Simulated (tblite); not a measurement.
## Geometry relaxation, with input and output: C5H7NO2Si (part 1 of 2)

- system: C5H7NO2Si
- method: GFN2-xTB geometry optimisation, gas phase (tblite 0.8.0)

It belongs to a series of runs on one base structure; here: C replaced by Si.

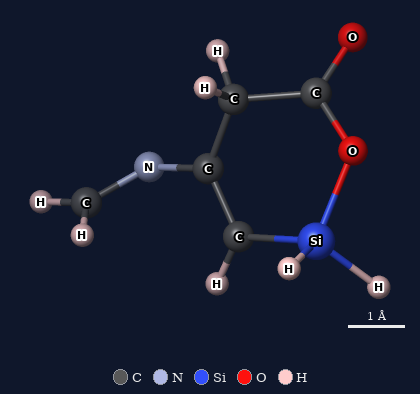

Figure 1. The input geometry (ball-and-stick view, seen at a tilt). Bond lengths as drawn: C–C 1.35 to 1.49 Å, C–H 1.05 to 1.12 Å, C–N 1.31 to 1.42 Å, C–O 1.27 to 1.41 Å, C–Si 1.86 Å, H–Si 1.45 to 1.49 Å and O–Si 1.74 Å.

Summary

- outcome: converged
- total energy: −736.6340 eV
- hardware: 1 CPU thread, shared host
- wall time: 0.56 s
- peak memory: 0.18 GiB

Input
```
{"job": {"kind": "relax", "xc": "GFN2-xTB", "basis": "xTB"}, "charge": 0, "multiplicity": 1}
C      2.856900    -0.220200    -0.286200
N      1.740700    -0.802000    -0.634400
C      0.474400    -0.319500    -0.197300
C      0.149800     0.922900    -0.614300
Si    -1.501800     1.589600    -0.071300
O     -2.458900     0.180000     0.301400
C     -1.845200    -1.086300     0.292800
O     -2.522700    -2.128000     0.020000
C     -0.392700    -1.164900     0.625800
H      3.818300    -0.573000    -0.590500
H      2.764200     0.670000     0.337400
H      0.832200     1.464600    -1.204900
H     -2.208300     2.209100    -1.225400
H     -1.337500     2.508100     1.039800
H     -0.266600    -1.004400     1.728200
H     -0.110200    -2.237000     0.467600
```

The first line tells a small driver script what to run in tblite; the rest is the geometry in Å.

Launched with:
```bash
OMP_NUM_THREADS=1 python <driver script> task.json out
```

What the program printed
```
step      E/eV     max force
  0    -735.74045    5.210
  1    -736.10361    5.822
  2    -736.33742    1.597
  3    -736.39527    0.783
  4    -736.47396    0.681
  5    -736.50084    0.640
  6    -736.52392    0.463
  7    -736.53654    0.386
  8    -736.55060    0.237
  9    -736.55749    0.205
 10    -736.56278    0.178
 11    -736.56851    0.182
 12    -736.57408    0.171
 13    -736.57882    0.164
 14    -736.58272    0.164
 15    -736.58619    0.176
 16    -736.58922    0.146
 17    -736.59182    0.131
 18    -736.59434    0.146
 19    -736.59726    0.143
 20    -736.60070    0.156
 21    -736.60417    0.155
 22    -736.60722    0.184
 23    -736.60985    0.147
 24    -736.61210    0.142
 25    -736.61396    0.120
 26    -736.61543    0.112
 27    -736.61663    0.113
 28    -736.61765    0.076
 29    -736.61849    0.074
 30    -736.61919    0.078
 31    -736.61987    0.074
 32    -736.62061    0.069
 33    -736.62133    0.067
 34    -736.62197    0.063
 35    -736.62267    0.075
 36    -736.62361    0.081
 37    -736.62481    0.092
 38    -736.62595    0.073
 39    -736.62674    0.057
 40    -736.62734    0.057
 41    -736.62803    0.084
 42    -736.62883    0.089
 43    -736.62946    0.053
 44    -736.62979    0.039
 45    -736.63000    0.036
 46    -736.63020    0.039
 47    -736.63036    0.030
 48    -736.63047    0.023
 49    -736.63054    0.022
 50    -736.63062    0.027
 51    -736.63071    0.027
 52    -736.63080    0.023
 53    -736.63087    0.025
 54    -736.63093    0.024
 55    -736.63099    0.021
 56    -736.63107    0.021
 57    -736.63115    0.026
 58    -736.63124    0.031
 59    -736.63134    0.029
 60    -736.63143    0.023
 61    -736.63152    0.021
 62    -736.63159    0.027
 63    -736.63169    0.031
 64    -736.63183    0.031
 65    -736.63202    0.041
 66    -736.63221    0.039
 67    -736.63236    0.025
 68    -736.63246    0.022
 69    -736.63253    0.020
 70    -736.63258    0.018
 71    -736.63263    0.018
 72    -736.63269    0.017
 73    -736.63275    0.016
 74    -736.63280    0.017
 75    -736.63285    0.016
 76    -736.63290    0.021
 77    -736.63296    0.021
 78    -736.63302    0.019
 79    -736.63307    0.018
 80    -736.63311    0.016
 81    -736.63314    0.017
 82    -736.63318    0.015
 83    -736.63321    0.017
 84    -736.63325    0.019
 85    -736.63329    0.018
 86    -736.63336    0.021
 87    -736.63345    0.023
 88    -736.63354    0.020
 89    -736.63361    0.017
 90    -736.63367    0.018
 91    -736.63373    0.018
 92    -736.63378    0.018
 93    -736.63382    0.015
 94    -736.63386    0.015
 95    -736.63390    0.021
 96    -736.63394    0.017
 97    -736.63397    0.017
 98    -736.63400    0.009
```

Trajectory as extended XYZ (Å, eV, eV/Å), 14 of the 99 frames kept, from step=0 to step=98
```
16
Properties=species:S:1:pos:R:3:forces:R:3 step=0 energy=-735.74045
C     2.8569   -0.2202   -0.2862   -3.6450  -0.7550  -0.4230
N     1.7407   -0.8020   -0.6344    1.7610   0.3920   1.3610
C     0.4744   -0.3195   -0.1973    2.1790   1.5430  -1.1550
C     0.1498    0.9229   -0.6143   -0.9540  -0.8710   1.0230
Si   -1.5018    1.5896   -0.0713   -1.1270  -0.7240  -0.7680
O    -2.4589    0.1800    0.3014    2.3480  -1.2100  -0.3220
C    -1.8452   -1.0863    0.2928   -3.9710  -1.7370  -1.1190
O    -2.5227   -2.1280    0.0200    2.5290   4.3980   1.1840
C    -0.3927   -1.1649    0.6258    0.1210  -1.8100   0.7890
H     3.8183   -0.5730   -0.5905   -0.0270  -0.1820  -0.2790
H     2.7642    0.6700    0.3374    0.4790   0.0300   0.1010
H     0.8322    1.4646   -1.2049    0.5340   0.4640  -0.5040
H    -2.2083    2.2091   -1.2254    0.0770  -0.2650   0.4710
H    -1.3375    2.5081    1.0398   -0.1590  -0.1150   0.3320
H    -0.2666   -1.0044    1.7282   -0.0450   0.2460  -0.7430
H    -0.1102   -2.2370    0.4676   -0.0990   0.5950   0.0540
16
Properties=species:S:1:pos:R:3:forces:R:3 step=8 energy=-736.55060
C     2.7975   -0.2237   -0.2645    0.0870  -0.0380  -0.0120
N     1.7386   -0.8404   -0.5363    0.1750   0.0260  -0.0490
C     0.5183   -0.3018   -0.1951    0.0410  -0.0540   0.0700
C     0.1538    0.9242   -0.5898    0.0590   0.1080  -0.0940
Si   -1.5126    1.5735   -0.1186   -0.2180  -0.0610  -0.0700
O    -2.3146    0.1799    0.2749    0.0660   0.0800  -0.0410
C    -1.8375   -1.0622    0.2678   -0.1670  -0.0160   0.1230
O    -2.5542   -1.9984    0.0591    0.0110  -0.0060   0.0040
C    -0.3656   -1.2116    0.6073   -0.1930   0.0930  -0.0590
H     3.7418   -0.6029   -0.6213    0.0190  -0.1080   0.0150
H     2.8158    0.6903    0.3365    0.0570   0.0210  -0.0680
H     0.8232    1.4962   -1.2084    0.1960   0.0210  -0.0070
H    -2.2621    2.1768   -1.2072   -0.0990  -0.0320  -0.0300
H    -1.4047    2.4218    1.0592   -0.1110  -0.0090   0.1860
H    -0.2600   -0.9580    1.6670    0.0120  -0.0530   0.0190
H    -0.0852   -2.2548    0.4579    0.0660   0.0280   0.0110
16
Properties=species:S:1:pos:R:3:forces:R:3 step=15 energy=-736.58619
C     2.8241   -0.2359   -0.2692    0.0140  -0.0290  -0.0070
N     1.7478   -0.8326   -0.5163    0.0140   0.0620  -0.0160
C     0.5265   -0.2767   -0.1919   -0.0370  -0.0530   0.0660
C     0.1696    0.9507   -0.6029    0.0090   0.0320   0.0560
Si   -1.5241    1.5813   -0.1358   -0.0140  -0.0380  -0.0550
O    -2.3185    0.1881    0.2632    0.0330   0.0640  -0.0560
C    -1.8536   -1.0542    0.2761   -0.0550   0.0500  -0.0350
O    -2.5835   -1.9844    0.0861    0.1410  -0.0740   0.0750
C    -0.3726   -1.1924    0.5947   -0.0960  -0.0070   0.0030
H     3.7543   -0.6612   -0.6153   -0.0190  -0.0530   0.0280
H     2.8715    0.6993    0.2979    0.0690  -0.0110  -0.0580
H     0.8897    1.5027   -1.1911   -0.0840   0.0660   0.0340
H    -2.3217    2.1539   -1.2159    0.0590  -0.0280   0.0600
H    -1.4823    2.3669    1.0988   -0.0260   0.0120  -0.0310
H    -0.2620   -0.9670    1.6603   -0.0150   0.0600   0.0290
H    -0.0728   -2.2296    0.4498    0.0080  -0.0530  -0.0930
16
Properties=species:S:1:pos:R:3:forces:R:3 step=23 energy=-736.60985
C     2.8550   -0.2605   -0.2827    0.0060  -0.0490  -0.0120
N     1.7510   -0.8190   -0.4928   -0.0120   0.0710   0.0440
C     0.5401   -0.2435   -0.1704   -0.0640   0.0100   0.0130
C     0.1789    0.9896   -0.5599   -0.0430   0.0570  -0.0120
Si   -1.5417    1.5793   -0.1413   -0.0670  -0.0290  -0.0230
O    -2.3449    0.1726    0.1929    0.0290   0.0280  -0.0190
C    -1.8560   -1.0534    0.2810   -0.0380  -0.0160  -0.1410
O    -2.5570   -2.0181    0.1586    0.0000   0.0320   0.0580
C    -0.3731   -1.1681    0.5865   -0.0570  -0.0120  -0.0080
H     3.7526   -0.7676   -0.6031    0.0250   0.0060  -0.0360
H     2.9741    0.7009    0.2279   -0.0210  -0.0580  -0.0180
H     0.8823    1.5676   -1.1412   -0.0020   0.0320   0.0340
H    -2.3370    2.1423   -1.2249    0.0720   0.0080   0.0110
H    -1.5621    2.3494    1.1030   -0.0060   0.0120  -0.0110
H    -0.2827   -0.9600    1.6574    0.0740  -0.0510   0.0380
H    -0.0871   -2.2025    0.3977    0.1050  -0.0410   0.0830
16
Properties=species:S:1:pos:R:3:forces:R:3 step=30 energy=-736.61919
C     2.8646   -0.2799   -0.2917    0.0000   0.0170  -0.0210
N     1.7411   -0.8046   -0.4784    0.0050  -0.0040  -0.0170
C     0.5364   -0.2199   -0.1545   -0.0020  -0.0210  -0.0470
C     0.1712    1.0144   -0.5391    0.0200   0.0080   0.0300
Si   -1.5606    1.5803   -0.1459   -0.0060  -0.0110  -0.0220
O    -2.3510    0.1592    0.1418    0.0070  -0.0120   0.0160
C    -1.8575   -1.0616    0.2759    0.0120  -0.0170  -0.0480
O    -2.5598   -2.0294    0.1979    0.0000   0.0000   0.0200
C    -0.3734   -1.1646    0.5842    0.0260   0.0170   0.0340
H     3.7453   -0.8149   -0.6175   -0.0290   0.0000  -0.0390
H     3.0203    0.6848    0.1986   -0.0090  -0.0080   0.0370
H     0.8736    1.6133   -1.1000    0.0240  -0.0210   0.0210
H    -2.3224    2.1527   -1.2435    0.0070   0.0240  -0.0300
H    -1.6040    2.3466    1.0993   -0.0310  -0.0040   0.0130
H    -0.2760   -0.9741    1.6572   -0.0140   0.0240   0.0730
H    -0.0557   -2.1935    0.4041   -0.0120   0.0080  -0.0200
16
Properties=species:S:1:pos:R:3:forces:R:3 step=38 energy=-736.62595
C     2.8630   -0.2913   -0.3157   -0.0130  -0.0070  -0.0030
N     1.7276   -0.7900   -0.4988   -0.0150  -0.0340   0.0150
C     0.5347   -0.2075   -0.1365    0.0390   0.0140  -0.0350
C     0.1776    1.0369   -0.4976    0.0300  -0.0150  -0.0030
Si   -1.5731    1.5821   -0.1605    0.0710  -0.0070   0.0140
O    -2.3436    0.1447    0.0978   -0.0640  -0.0180  -0.0290
C    -1.8472   -1.0688    0.2760   -0.0110   0.0220   0.0180
O    -2.5440   -2.0425    0.2333   -0.0500  -0.0090  -0.0250
C    -0.3675   -1.1573    0.6014    0.0610   0.0280  -0.0060
H     3.7218   -0.8343   -0.6859   -0.0120   0.0690  -0.0060
H     3.0387    0.6487    0.2159    0.0400  -0.0440  -0.0030
H     0.8952    1.6300   -1.0461   -0.0270   0.0160   0.0040
H    -2.2876    2.1746   -1.2809   -0.0030  -0.0400  -0.0070
H    -1.6795    2.3288    1.0910   -0.0280   0.0240   0.0330
H    -0.2846   -0.9626    1.6767   -0.0030   0.0020   0.0010
H    -0.0390   -2.1823    0.4185   -0.0150  -0.0020   0.0320
16
Properties=species:S:1:pos:R:3:forces:R:3 step=45 energy=-736.63000
C     2.8620   -0.3016   -0.3309    0.0140   0.0020  -0.0080
N     1.7227   -0.7919   -0.5128    0.0050   0.0320  -0.0070
C     0.5397   -0.2058   -0.1284    0.0130   0.0160   0.0010
C     0.1904    1.0465   -0.4720   -0.0190  -0.0070   0.0040
Si   -1.5685    1.5804   -0.1573    0.0130   0.0020   0.0020
O    -2.3470    0.1391    0.0641    0.0070  -0.0130   0.0020
C    -1.8478   -1.0671    0.2739    0.0030  -0.0040   0.0140
O    -2.5404   -2.0448    0.2443   -0.0290   0.0030  -0.0190
C    -0.3673   -1.1485    0.6116    0.0250   0.0040  -0.0040
H     3.7160   -0.8192   -0.7423    0.0060  -0.0150  -0.0020
H     3.0538    0.6137    0.2353    0.0000  -0.0040  -0.0040
H     0.9030    1.6462   -1.0209   -0.0210  -0.0190   0.0230
H    -2.2602    2.1615   -1.2979   -0.0010  -0.0130  -0.0080
H    -1.7338    2.3227    1.0921    0.0120  -0.0020   0.0060
H    -0.2899   -0.9458    1.6860   -0.0220   0.0190  -0.0090
H    -0.0403   -2.1766    0.4438   -0.0060  -0.0020   0.0110
```

Hardware used: one thread of Arm Neoverse V2. The machine was shared with other jobs.
